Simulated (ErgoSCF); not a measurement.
# SnS (SMILES [S][Sn]): levels of theory compared

We compute a comparison of 4 runs (HF/STO-3G, HF/3-21G, BP86/3-21G, UPBE/3-21G) of SnS. 

Program for the calculation: ErgoSCF 3.8.

6 further runs of the same task are left out: 1 that didn't finish, 5 set aside as unsound or not needed.

### 1 The structure to begin with

The species is SnS (2 atoms), meant as a singlet with charge 0. SMILES: `[S][Sn]`. The bond length is the measured one.

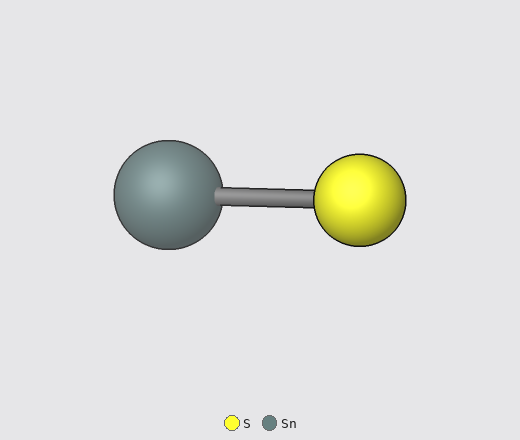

Viewed from a chosen angle; sulfur yellow, tin teal.

### 2 The energy at HF/STO-3G (run 1)

The input, mol.xyz:

```xyz
2
SSn
S      0.000000     0.000000     0.000000
Sn     0.000000     0.000000     2.209026
```

The input, input.ego:

```
set_nthreads("env")
molecule "mol.xyz"
scf.use_diagonalization = 1
scf.output_mulliken_pop = 1
basis = "STO-3G"
tmpdir = "."
scf.max_number_of_iterations = 120
run "HF"
```

The basis set STO-3G is read from a file made from the Basis Set Exchange's data (not shown).

Command:

```bash
ergo < input.ego
```

The log of the run:

```text
[...]
INSC SCF_general constructor, number of basis functions: 36
[...]
INSC Energy   1 =      -6632.77376723892
[...]
INDE E_LUMO =          0.18643658207
[...]
INSC Energy  13 =      -6356.44967227650  ( diff      0.000000000002728 )
[...]
RESC CONVERGED after  13 iterations.
RESC FINAL ENERGY:      -6356.44967227650
[...]
INSC SCF: dipole_moment_x [atomic units] =      -0.00000000
INSC SCF: dipole_moment_y [atomic units] =      -0.00000000
INSC SCF: dipole_moment_z [atomic units] =       0.73768720
[...]
```

Run time: 3.6 s. Hardware: 1 thread of Intel Xeon Platinum 8488C (Sapphire Rapids), shared host; peak memory 0.27 GiB.

### 3 A single-point energy at HF/3-21G (run 2)

The input, run.inp:

```
set_nthreads("env")
molecule_inline Angstrom
S      0.000000     0.000000     0.000000
Sn     0.000000     0.000000     2.209026
EOF
scf.output_mulliken_pop = 1
scf.use_diagonalization = 1
scf.max_number_of_iterations = 120
basis = "3-21G"
tmpdir = "."
run "HF"
```

The basis set 3-21G is read from a file made from the Basis Set Exchange's data (not shown).

Command:

```bash
ergo run.inp
```

The log of the run:

```text
[...]
INSC SCF_general constructor, number of basis functions: 44
[...]
INSC Energy   1 =      -5676.34857589916
[...]
INDE E_LUMO =         -0.00181526937
[...]
INSC Energy  15 =      -6391.88707560820  ( diff      0.000000000005457 )
[...]
RESC CONVERGED after  15 iterations.
RESC FINAL ENERGY:      -6391.88707560820
[...]
INSC SCF: dipole_moment_x [atomic units] =       0.00000000
INSC SCF: dipole_moment_y [atomic units] =      -0.00000000
INSC SCF: dipole_moment_z [atomic units] =       1.88402123
[...]
```

Run time: 5.1 s. Hardware: 1 thread of Intel Xeon Platinum 8488C (Sapphire Rapids), shared host; peak memory 0.27 GiB.

Run 3 isn't shown in full; the table further down has it.

### 4 The energy at UPBE/3-21G (run 4)

The input, input.xyz:

```xyz
2

S      0.000000     0.000000     0.000000
Sn     0.000000     0.000000     2.209026
```

The basis set 3-21G is read from a file made from the Basis Set Exchange's data (not shown).

Command:

```bash
ergo -m input.xyz -e 'set_nthreads("env")' -e 'scf.starting_guess_disturbance = 0.02' -e 'basis = "3-21G"' -e 'scf.max_number_of_iterations = 100' -e 'scf.force_unrestricted = 1' -e 'tmpdir = "."' -e 'scf.output_mulliken_pop = 1' -e 'run "PBE"'
```

The log of the run:

```text
[...]
INDF Weighted mixed functional:
[...]
INSC Energy   1 =      -5665.60538938992
[...]
INDE PURIFICATION CONVERGED after 33 iterations
[...]
INDE PURIFICATION CONVERGED after 33 iterations
[...]
INDE PURIFICATION CONVERGED after 34 iterations
[...]
INDE E(LUMO) - E(HOMO) <=          0.12382002504 =          3.36931454251 eV
[...]
INSC Energy  39 =      -6394.35155983666  ( diff      0.000000000000000 )
[...]
RESC CONVERGED after  39 iterations.
RESC FINAL ENERGY:      -6394.35155983666
RESC FINAL <S2> =          0.00000000000
[...]
INSC SCF: dipole_moment_x [atomic units] =       0.00000000
INSC SCF: dipole_moment_y [atomic units] =       0.00000000
INSC SCF: dipole_moment_z [atomic units] =       1.29030862
[...]
```

It took 18 s on 1 thread of Intel Xeon Platinum 8488C (Sapphire Rapids), shared host; peak memory 0.27 GiB.

### 5 The series

```
run       level  integration grid  radint   energy (Eh)  dipole moment (D)  wall time
  1   HF/STO-3G                 –       –  -6356.449672               1.88      3.6 s
  2    HF/3-21G                 –       –  -6391.887076               4.79      5.1 s
  3  BP86/3-21G             Turbo   1e-11  -6395.627911               3.24       15 s
  4  UPBE/3-21G             Turbo       –  -6394.351560               3.28       18 s
```

### 6 Summary of results

```
            quantity           value
 run 4: total energy  -6394.35156 Eh
run 4: dipole moment          3.28 D
```

The dipole moment (its size) runs from 1.88 D (HF/STO-3G) to 4.79 D (HF/3-21G). Totals of different functionals can't be ranked against each other. In run 1 the basis is minimal, so the values are rough. In runs 1, 2, 3, 4 relativity is left out where basis or elements ask for it. All runs together took 42 s, the longest 18 s.
